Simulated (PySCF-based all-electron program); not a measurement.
```xyz
9
charge 0, multiplicity 1
Rh    0.0000    0.0000    0.0000
C     0.0000    0.0000    1.6480
H     1.0098    0.2047    2.0332
H    -0.6822    0.7722    2.0332
H    -0.3276   -0.9769    2.0332
C     1.8300    0.0000    0.0000
O     2.9800    0.0000    0.0000
C     0.0000    0.0000   -1.9500
O     0.0000    0.0000   -3.1000
```

Geometry: a fixed input geometry, not necessarily a minimum.

Describe the molecule in this file.

It has 9 atoms: 3 carbon, 3 hydrogen, 2 oxygen and 1 rhodium (C₃H₃O₂Rh). Coordination: 1 Rh T-shaped; 1 C tetrahedral; 2 C linear.

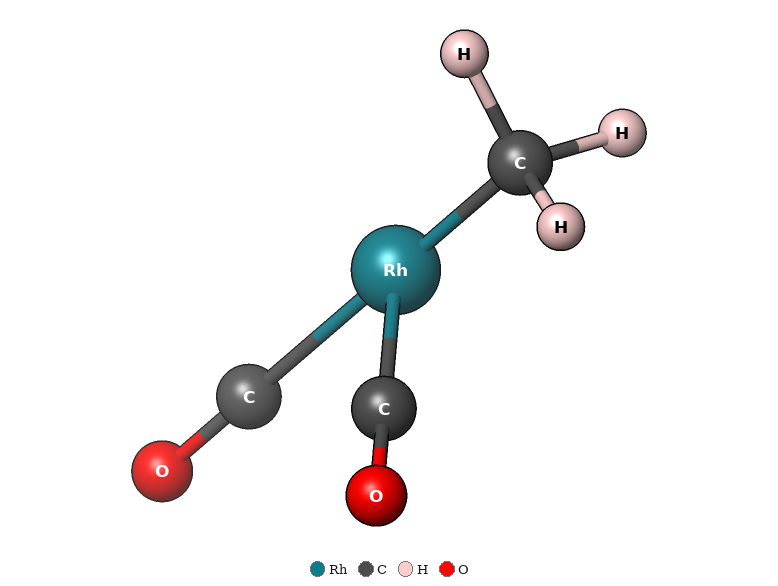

Figure drawn from computed geometries-based all-electron program.
